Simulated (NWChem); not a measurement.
# MnN2H4 (Mn(NH2)2) at 3 levels

Wanted: a comparison of 3 runs (UHF/def2-SVP, UPBE0/def2-SVP, UMP2/6-31G*) of MnN2H4 (Mn(NH2)2). 

The results are computed with NWChem 7.3.0.

## (1) Starting point

MnN2H4 has 7 atoms, charge 0, and is taken as a sextet. As SMILES, `[NH2][Mn][NH2]`. The shape comes from GFN2-xTB, which is rough for such elements, and wasn't checked as a minimum. This is one conformer, not always the lowest.

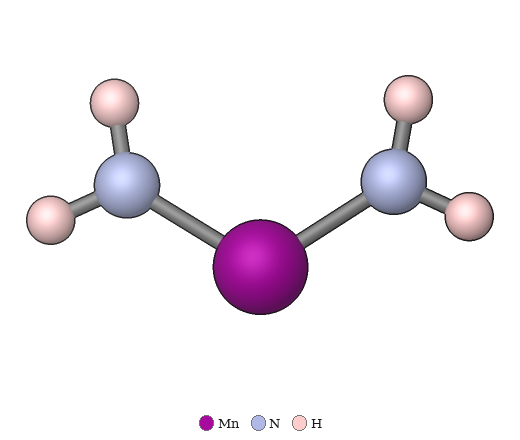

The structure, seen from a chosen angle (manganese purple, nitrogen light blue, hydrogen pink).

## (2) Energy and gradient at UHF/def2-SVP (run 1)

The input, h4mnn2.nw:

```
start h4mnn2
title "Mn(NH2)2"
memory stack 880 mb heap 220 mb global 1100 mb
geometry units angstroms noautosym nocenter noautoz
Mn       0.587560      -0.861300      -0.020000
N        0.049940      -0.030170       1.626050
H       -0.516000       0.798480       1.797990
H        0.304440      -0.382620       2.545760
N       -0.028320      -0.000360      -1.621710
H        0.194520      -0.356020      -2.548090
H       -0.592150       0.831990      -1.780000
end
basis spherical bse
Mn library def2-SVP
N library def2-SVP
H library def2-SVP
end
scf
nopen 5
uhf
thresh 1e-08
maxiter 80
noprint "final vectors analysis"
end
task scf gradient
```

Launch:

```bash
$ nwchem h4mnn2.nw > h4mnn2.out
```

The log of the run:

```text
[...]
  functions       =    79
[...]
  wavefunction    = UHF
[...]
         Total SCF energy =  -1260.818490775016
      One electron energy =  -2025.283530508981
      Two electron energy =    620.595052774986
 Nuclear repulsion energy =    143.869986958979
                       Sz =      2.5000
                 Sz(Sz+1) =      8.7500
                      S^2 =      8.7696
[...]
                         UHF ENERGY GRADIENTS
    atom               coordinates                        gradient
                 x          y          z           x          y          z
   1 Mn      1.110327  -1.627621  -0.037795    0.008793  -0.012961  -0.000946
   2 N       0.094373  -0.057013   3.072789   -0.002353   0.002515  -0.041759
   3 H      -0.975099   1.508908   3.397708   -0.007072   0.010532   0.008241
   4 H       0.575308  -0.723047   4.810789    0.004399  -0.006373   0.006642
   5 N      -0.053517  -0.000680  -3.064588   -0.000808   0.002292   0.042157
   6 H       0.367589  -0.672780  -4.815192    0.004259  -0.006430  -0.005891
   7 H      -1.119001   1.572233  -3.363712   -0.007218   0.010425  -0.008444
[...]
```

It took 13 s on 1 thread of AMD EPYC 9R45 (Zen 5), shared host; peak memory 0.11 GiB.

## (3) Energy and gradient at UPBE0/def2-SVP (run 2)

The input, geom.nw:

```
start geom
title "H4MnN2 gradient"
memory total 2200 mb
geometry units angstrom noautosym nocenter noautoz
Mn    0.587560   -0.861300   -0.020000
N     0.049940   -0.030170    1.626050
H    -0.516000    0.798480    1.797990
H     0.304440   -0.382620    2.545760
N    -0.028320   -0.000360   -1.621710
H     0.194520   -0.356020   -2.548090
H    -0.592150    0.831990   -1.780000
end
basis spherical bse
* library def2-SVP
end
dft
xc pbe0
mult 6
grid xfine
convergence energy 1e-08
maxiter 100
mulliken
end
task dft gradient
```

Launch:

```bash
$ nwchem geom.nw > geom.out
```

The log of the run:

```text
[...]
          Wavefunction type:  spin polarized.
          No. of atoms     :     7
          No. of electrons :    43
[...]
          Charge           :     0
          Spin multiplicity:     6
[...]
          AO basis - number of functions:    79
[...]
              XC Information
              --------------
                         PBE0 Method XC Functional
                     Hartree-Fock (Exact) Exchange  0.250
          PerdewBurkeErnzerhof Exchange Functional  0.750
            Perdew 1991 LDA Correlation Functional  1.000 local
           PerdewBurkeErnz. Correlation Functional  1.000 non-local
[...]
 d= 0,ls=0.0,diis     1  -1262.1702611576 -1.41D+03  1.21D-02  4.56D-01     2.1
[...]
 d= 0,ls=0.0,diis    12  -1262.3250654635 -8.24D-09  5.94D-07  1.21D-09    22.1
[...]
         Total DFT energy =    -1262.325065463510
      One electron energy =    -2025.437489235034
           Coulomb energy =      686.422486401749
    Exchange-Corr. energy =      -67.180049589204
 Nuclear repulsion energy =      143.869986958979
[...]
      Total Density - Mulliken Population Analysis
     ---------------------------------------------
    Atom       Charge   Shell Charges
 -----------   ------   -------------------------------------------------------
    1 Mn  25    24.20   2.00  2.00  2.00  0.48 -0.02  6.00  6.00  0.51  3.95  1.28  0.00
    2 N    7     7.60   1.99  0.96  0.54  2.39  1.72  0.01
    3 H    1     0.89   0.71  0.14  0.05
    4 H    1     0.91   0.72  0.15  0.05
    5 N    7     7.60   1.99  0.96  0.54  2.39  1.72  0.01
    6 H    1     0.91   0.72  0.14  0.05
    7 H    1     0.89   0.71  0.14  0.05
[...]
      <S2> =      8.7654 (Exact =     8.7500)
[...]
  wavefunction    = open shell
                         DFT ENERGY GRADIENTS
    atom               coordinates                        gradient
                 x          y          z           x          y          z
   1 Mn      1.110327  -1.627621  -0.037795    0.022842  -0.033572  -0.001439
   2 N       0.094373  -0.057013   3.072789   -0.011102   0.016084  -0.007588
   3 H      -0.975099   1.508908   3.397708   -0.000773   0.001390   0.007830
   4 H       0.575308  -0.723047   4.810789    0.000421  -0.000727  -0.002000
   5 N      -0.053517  -0.000680  -3.064588   -0.010970   0.016418   0.008576
   6 H       0.367589  -0.672780  -4.815192    0.000596  -0.000766   0.002773
   7 H      -1.119001   1.572233  -3.363712   -0.001014   0.001172  -0.008152
[...]
```

Wall time 26 s (1 thread of AMD EPYC 9R45 (Zen 5), shared host); peak memory 0.15 GiB.

## (4) Energy and forces at UMP2/6-31G(d) (spherical functions) (run 3)

The input, h4mnn2.nw:

```
start h4mnn2
title "H4MnN2 gradient"
memory total 2200 mb

geometry units atomic noautosym nocenter noautoz
  Mn   1.11032748  -1.62762111  -0.03779452
  N    0.09437292  -0.05701304   3.07278916
  H   -0.97509868   1.50890852   3.39770867
  H    0.57530822  -0.72304701   4.81078918
  N   -0.05351704  -0.00068030  -3.06458775
  H    0.36758953  -0.67278029  -4.81519224
  H   -1.11900132   1.57223324  -3.36371250
end

basis spherical bse
  * library 6-31G*
end

scf
  nopen 5
  uhf
  thresh 1e-08
  maxiter 80
end

mp2
  freeze core 7
  tight
end

task mp2 gradient
```

Launch:

```bash
$ nwchem h4mnn2.nw > h4mnn2.out
```

The log of the run:

```text
[...]
  functions       =    70
[...]
  wavefunction    = UHF
[...]
         Total SCF energy =  -1260.923453461214
      One electron energy =  -2025.381530861272
      Two electron energy =    620.588100658267
 Nuclear repulsion energy =    143.869976741792
                       Sz =      2.5000
                 Sz(Sz+1) =      8.7500
                      S^2 =      8.7658
[...]
          Total MP2 energy         -1261.471035146432
[...]
                         mp2 ENERGY GRADIENTS
    atom               coordinates                        gradient
                 x          y          z           x          y          z
   1 Mn      1.110327  -1.627621  -0.037795    0.018279  -0.026898  -0.001350
   2 N       0.094373  -0.057013   3.072789   -0.009061   0.012813  -0.020181
   3 H      -0.975099   1.508909   3.397709   -0.001662   0.002705   0.008629
   4 H       0.575308  -0.723047   4.810789    0.001296  -0.002029  -0.001764
   5 N      -0.053517  -0.000680  -3.064588   -0.008464   0.013062   0.021054
   6 H       0.367590  -0.672780  -4.815192    0.001536  -0.002140   0.002611
   7 H      -1.119001   1.572233  -3.363713   -0.001923   0.002487  -0.008998
[...]
```

It took 37 s on 1 thread of AMD EPYC 9R45 (Zen 5), shared host; peak memory 0.23 GiB.

## (5) Overview of the runs

| run | level | iteration cap | module | energy (Eh) | dipole moment (D) | ⟨S²⟩ | largest force (eV/Å) | wall time |
| --- | --- | --- | --- | --- | --- | --- | --- | --- |
| 1 | UHF/def2-SVP | 80 | scf | -1260.818491 | 4.29 | 8.770 | 2.171 | 13 s |
| 2 | UPBE0/def2-SVP | 100 | dft | -1262.325065 | 2.95 | 8.765 | 2.089 | 26 s |
| 3 | UMP2/6-31G* (spherical functions) | 80 | mp2 | -1261.471035 | 3.43 | 8.766 | 1.674 | 37 s |

## (6) Outcome

| quantity | value |
| --- | --- |
| run 3: total energy | -1261.47104 Eh |
| run 3: dipole moment (of the density that the program reports) | 3.43 D |
| run 3: HOMO energy (Hartree–Fock orbitals) (highest over α and β) | -8.20 eV |
| run 3: LUMO energy (Hartree–Fock orbitals) (lowest over α and β) | 0.16 eV |
| run 3: correlation energy (7 core orbitals frozen) | -547.6 mEh |
| run 3: ⟨S²⟩ of the reference determinant | 8.766 |
| run 3: largest force on an atom | 1.674 eV/Å |

The dipole moment (its size) runs from 2.95 D (UPBE0/def2-SVP) to 4.29 D (UHF/def2-SVP). All runs together took 75 s, the longest 37 s.
